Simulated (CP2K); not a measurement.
# C4H2F4 (SMILES F/C=C(F)/C(F)=C\F), step by step

Wanted: a geometry optimisation (GFN1-xTB), then molecular dynamics (GFN1-xTB) of C4H2F4. 

The results are computed with CP2K 2026.2.

2 further runs of the same task are left out: 2 set aside as unsound or not needed.

## Step 1: Starting point

The species is C4H2F4 (10 atoms), meant as a singlet with charge 0. SMILES: `F/C=C(F)/C(F)=C\F`. Geometry: relaxed at GFN2-xTB. This is one conformer, not always the lowest. The run starts from this shape.

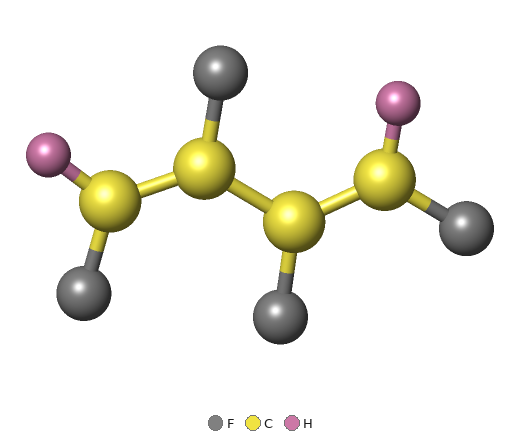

The structure, seen from a chosen angle (fluorine grey, carbon yellow, hydrogen pink).

## Step 2: A structure relaxation at GFN1-xTB (run 1)

Contents of molecule.xyz:

```xyz
10

F     -1.763170    -1.544280     1.874930
C     -1.045300    -0.525460     1.414700
C     -0.396340    -0.568750     0.247370
F     -0.433670    -1.654790    -0.534660
C      0.391500     0.543420    -0.259670
F      0.410220     1.620080     0.551700
C      1.082940     0.633250    -1.398660
F      1.148920    -0.351410    -2.283370
H     -1.034540     0.333040     2.068050
H      1.639450     1.514910    -1.680400
```

Contents of run.inp:

```
&GLOBAL
  PROJECT_NAME run
  RUN_TYPE GEO_OPT
  PRINT_LEVEL LOW
&END GLOBAL

&FORCE_EVAL
  METHOD QUICKSTEP
  &DFT
    &QS
      METHOD XTB
      EPS_DEFAULT 1.0E-10
      &XTB
        GFN_TYPE 1
        CHECK_ATOMIC_CHARGES F
      &END XTB
    &END QS
    &POISSON
      PERIODIC NONE
      POISSON_SOLVER ANALYTIC
    &END POISSON
    &SCF
      SCF_GUESS ATOMIC
      EPS_SCF 1.0E-06
      MAX_SCF 80
      ADDED_MOS 2
      &DIAGONALIZATION
        ALGORITHM STANDARD
      &END DIAGONALIZATION
      &MIXING
        METHOD BROYDEN_MIXING
        ALPHA 0.4
        NBUFFER 8
      &END MIXING
      &SMEAR ON
        METHOD FERMI_DIRAC
        ELECTRONIC_TEMPERATURE [K] 300
      &END SMEAR
    &END SCF
    &PRINT
      &MOMENTS
        PERIODIC F
        REFERENCE COM
        MAX_MOMENT 1
      &END MOMENTS
      &MULLIKEN OFF
      &END MULLIKEN
      &HIRSHFELD OFF
      &END HIRSHFELD
    &END PRINT
  &END DFT
  &SUBSYS
    &CELL
      ABC 19.4 19.3 20.4
      PERIODIC NONE
    &END CELL
    &TOPOLOGY
      COORD_FILE_NAME molecule.xyz
      COORD_FILE_FORMAT XYZ
      &CENTER_COORDINATES
      &END CENTER_COORDINATES
    &END TOPOLOGY
  &END SUBSYS
&END FORCE_EVAL

&MOTION
  &GEO_OPT
    OPTIMIZER BFGS
    MAX_ITER 100
    MAX_FORCE 4.5E-04
    RMS_FORCE 3.0E-04
  &END GEO_OPT
  &PRINT
    &TRAJECTORY
      &EACH
        GEO_OPT 1
      &END EACH
    &END TRAJECTORY
    &FORCES ON
      &EACH
        GEO_OPT 1
      &END EACH
    &END FORCES
    &RESTART OFF
    &END RESTART
    &RESTART_HISTORY OFF
    &END RESTART_HISTORY
  &END PRINT
&END MOTION
```

The run is started by

```bash
$ OMP_NUM_THREADS=1 cp2k.psmp -i run.inp -o run.out
```

What it wrote:

```text
CP2K| version string:                                       CP2K version 2026.2
[...]
 GLOBAL| Method name                                                        CP2K
[...]
 GLOBAL| Run type                                                        GEO_OPT
[...]
                             - Atoms:                                         10
[...]
                             - Spherical basis functions:                     36
[...]
 Number of electrons:                                                         46
[...]
     1 NoMix/Diag. 0.40E+00    0.0     0.39555597       -29.8738695993 -2.99E+01
[...]
  *** SCF run converged in    58 steps ***
[...]
 ENERGY| Total FORCE_EVAL ( QS ) energy [hartree]            -30.032569040348925
[...]
 OPT| Step number                                                              0
[...]
 OPT| Total energy [hartree]                                      -30.0325690403
[...]
 OPT| Step number                                                              4
[...]
 OPT| Total energy [hartree]                                      -30.0329021106
[...]
 OPT| Step number                                                              5
[...]
 OPT| Total energy [hartree]                                      -30.0329029900
[...]
 ***                    GEOMETRY OPTIMIZATION COMPLETED                      ***
[...]
    21 Broy./Diag. 0.40E+00    0.0     0.00000018       -30.0329036298  8.15E-08
  *** SCF run converged in    21 steps ***
[...]
  Fermi energy:                                                -0.34617521044025
[...]
 TB_DIPOLE| Moment [Debye]          0.85553510       2.42884418       0.40291635
 TB_DIPOLE| Derivative [a.u.]       0.00000000       0.00000000       0.00000000
 ENERGY| Total FORCE_EVAL ( QS ) energy [hartree]            -30.032903629837655
[...]
```

Run time: 2.5 s. Hardware: 1 thread of Intel Xeon Platinum 8259CL at 2.50GHz (Skylake/Cascade Lake), shared host; peak memory 0.19 GiB.

Steps, from the record of the run:

```csv
step,energy from the first frame kept (eV),largest force (eV/Å)
1,0.0000,0.1511
2,-0.0014,0.0598
3,-0.0016,0.0245
4,-0.0017,0.0145
5,-0.0017,0.0182
6,-0.0018,0.0182
```

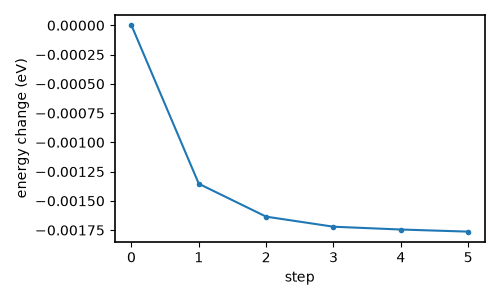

Energy along the run.

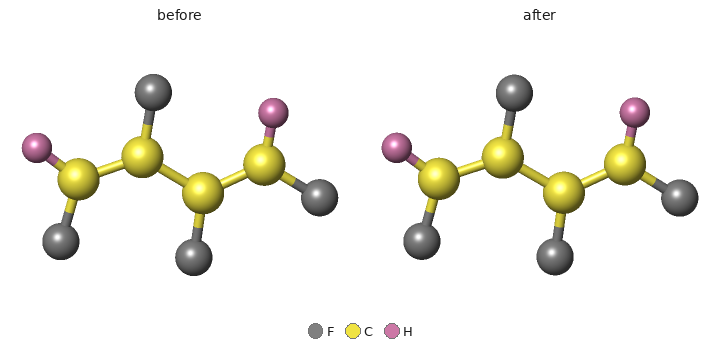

Before and after, at one scale.

After the run. Bond lengths: F1–C2 1.326 Å, C2–C3 1.333 Å, C3–F4 1.332 Å, C3–C5 1.451 Å, C5–F6 1.344 Å, C5–C7 1.332 Å, C7–F8 1.324 Å, C2–H9 1.082 Å, C7–H10 1.083 Å. Some angles: F1–C2–C3 122.0°, C2–C3–F4 121.2°, C2–C3–C5 123.6°, F4–C3–C5 115.1°, C3–C5–F6 112.8°, C3–C5–C7 130.5°, F6–C5–C7 116.6°, C5–C7–F8 121.6°, F1–C2–H9 113.9°, C3–C2–H9 124.1°.

## Step 3: Molecular dynamics at GFN1-xTB (NVT dynamics, thermostat NOSE) (run 2)

Contents of molecule.xyz:

```xyz
10

F      8.004154     8.120057    12.169993
C      8.717393     9.145455    11.724876
C      9.364751     9.102358    10.560121
F      9.323215     8.019265     9.786356
C     10.155291    10.202299    10.038565
F     10.165905    11.270039    10.855571
C     10.850284    10.308964     8.906855
F     10.907430     9.317535     8.030777
H      8.719346     9.999845    12.388838
H     11.410851    11.187742     8.614622
```

Contents of mol.inp:

```
&GLOBAL
  PROJECT_NAME mol
  RUN_TYPE MD
  PRINT_LEVEL LOW
  SEED 4288
&END GLOBAL

&FORCE_EVAL
  METHOD QS
  &DFT
    ! Quickstep
    &QS
      METHOD XTB
      EPS_DEFAULT 1.0E-10
      &XTB
        GFN_TYPE 1
        CHECK_ATOMIC_CHARGES F
      &END XTB
    &END QS
    &POISSON
      PERIODIC NONE
      POISSON_SOLVER ANALYTIC
    &END POISSON
    &SCF
      SCF_GUESS ATOMIC
      EPS_SCF 1.0E-06
      MAX_SCF 80
      ADDED_MOS 2
      &DIAGONALIZATION
        ALGORITHM STANDARD
      &END DIAGONALIZATION
      &MIXING
        METHOD BROYDEN_MIXING
        ALPHA 0.4
        NBUFFER 8
      &END MIXING
      &SMEAR ON
        METHOD FERMI_DIRAC
        ELECTRONIC_TEMPERATURE [K] 300
      &END SMEAR
    &END SCF
    &PRINT
      &MOMENTS
        PERIODIC F
        REFERENCE COM
        MAX_MOMENT 1
      &END MOMENTS
      &MULLIKEN OFF
      &END MULLIKEN
      &HIRSHFELD OFF
      &END HIRSHFELD
    &END PRINT
  &END DFT
  ! atoms, cell and kinds
  &SUBSYS
    &CELL
      ABC 19.4 19.3 20.4
      PERIODIC NONE
    &END CELL
    &TOPOLOGY
      COORD_FILE_NAME molecule.xyz
      COORD_FILE_FORMAT XYZ
      &CENTER_COORDINATES
      &END CENTER_COORDINATES
    &END TOPOLOGY
  &END SUBSYS
&END FORCE_EVAL

! ionic moves
&MOTION
  &MD
    ENSEMBLE NVT
    STEPS 30
    TIMESTEP 0.5
    TEMPERATURE 300
    &THERMOSTAT
      TYPE NOSE
      REGION GLOBAL
      &NOSE
        LENGTH 3
        TIMECON [fs] 50
      &END NOSE
    &END THERMOSTAT
  &END MD
  ! extra output
  &PRINT
    &TRAJECTORY
      &EACH
        MD 1
      &END EACH
    &END TRAJECTORY
    &FORCES ON
      &EACH
        MD 1
      &END EACH
    &END FORCES
    &RESTART OFF
    &END RESTART
    &RESTART_HISTORY OFF
    &END RESTART_HISTORY
  &END PRINT
&END MOTION
```

The run is started by

```bash
$ OMP_NUM_THREADS=1 cp2k.psmp mol.inp > mol.out
```

What it wrote:

```text
CP2K| version string:                                       CP2K version 2026.2
[...]
 GLOBAL| Method name                                                        CP2K
[...]
 GLOBAL| Run type                                                             MD
[...]
                             - Atoms:                                         10
[...]
                             - Spherical basis functions:                     36
[...]
 Number of electrons:                                                         46
[...]
     1 NoMix/Diag. 0.40E+00    0.0     0.38855707       -29.8765289656 -2.99E+01
[...]
  *** SCF run converged in    57 steps ***
[...]
 ENERGY| Total FORCE_EVAL ( QS ) energy [hartree]            -30.032902488462799
[...]
 MD| Step number                                                               1
[...]
    17 Broy./Diag. 0.40E+00    0.0     0.00000086       -30.0270863774 -3.43E-06
  *** SCF run converged in    17 steps ***
[...]
  Fermi energy:                                                -0.34224850923559
[...]
 TB_DIPOLE| Moment [Debye]          0.79259054       2.36598900       0.42889528
 TB_DIPOLE| Derivative [a.u.]      -0.00007785      -0.00008383      -0.00000686
 ENERGY| Total FORCE_EVAL ( QS ) energy [hartree]            -30.027083654540728
[...]
 MD| Temperature [K]                             164.723921           200.405179
[...]
```

Wall time 4.2 s (1 thread of Intel Xeon Platinum 8259CL at 2.50GHz (Skylake/Cascade Lake), shared host); peak memory 0.2 GiB.

Step by step:

```csv
step,potential energy change (eV),largest force (eV/Å),temperature (K)
0,0.0000,0.0182,300
2,0.0094,0.6933,293
4,0.0319,1.2244,272
6,0.0572,1.5927,249
8,0.0801,1.9598,228
10,0.1027,2.1850,207
12,0.1260,2.2506,186
14,0.1446,2.1578,169
16,0.1521,1.9271,163
18,0.1477,1.5992,168
20,0.1391,1.2384,177
22,0.1363,1.4460,181
24,0.1426,1.6583,177
26,0.1513,1.6756,169
28,0.1564,1.4065,166
30,0.1583,1.7077,165
```

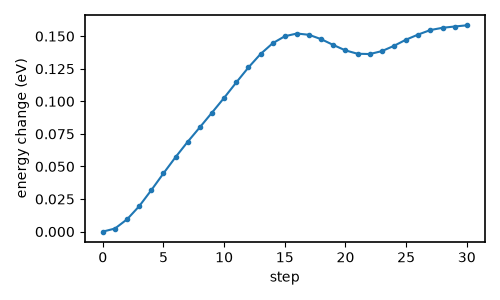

Energy along the run.

## Step 4: Summary of results

```
                                                  quantity         value
                  run 1, GFN1-xTB: total energy at the end  -30.03290 Eh
run 1, GFN1-xTB: dipole moment (from atomic charges alone)        2.61 D
                        run 1, GFN1-xTB: dispersion energy  -8.04 kJ/mol
       run 2, GFN1-xTB: potential energy of the last frame  -30.02708 Eh
```

The dipole (run 1, GFN1-xTB) comes from point charges on the atoms alone, without atomic dipoles, so it is partial. The optimisation (run 1, GFN1-xTB) took 5 steps and changed the energy by -0.009 eV. The run spans only 15 fs, so it is not equilibrated: the temperature averages 171 K over its second half, against 300 K at the start, as kinetic energy flows into the vibrations of a start near a minimum.
